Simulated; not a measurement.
# Relaxing 63SiO₂–37Na₂O (mol %) glass with density-functional theory

A 63SiO₂–37Na₂O (mol %) glass at 2.58 g/cm³. 114 atoms were melted at 4000 K with the pair potential of Pedone and co-workers (2006) and cooled to 300 K at 10 K/ps. After that the atoms were relaxed with PBE in the fixed cell. At this density PBE finds a pressure of 1.7 GPa: the cell would rather grow. The plots compare the cell that the potential left with the relaxed one, as smoothed shares.

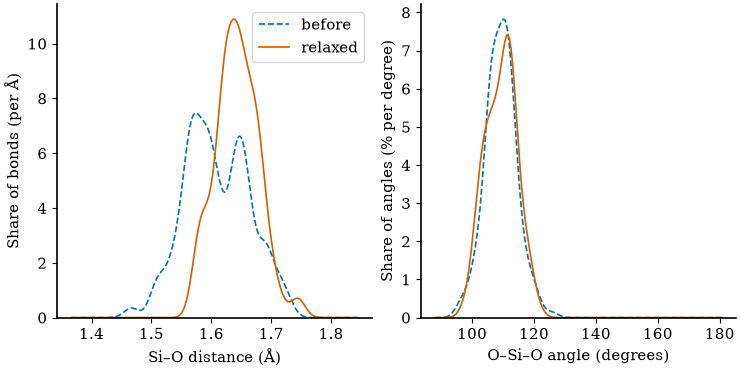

The mean Si–O bond goes from 1.609 to 1.643 Å, and its spread from 0.054 to 0.035 Å. The O–Si–O angles average 109.3° before and 109.3° after, with standard deviations of 4.9° and 5.0°. The relaxation frees 108 meV per atom; the start was a snapshot at 300 K, so about 39 meV of it is heat, and part of the first spread is thermal motion. No Si atom changes its number of O neighbours.

Unless a measurement is named, the values are calculated.

Measured cost of the runs behind these results (PBE, Na14Si12O31, 114 atoms, k-mesh 1×1×1, cutoff 420 eV), all on 4 threads of AMD EPYC 7R43 (Zen 3), shared host:

| run | wall time |
| --- | --- |
| SCF | 19 s |
| relaxation of atoms | 7 min |
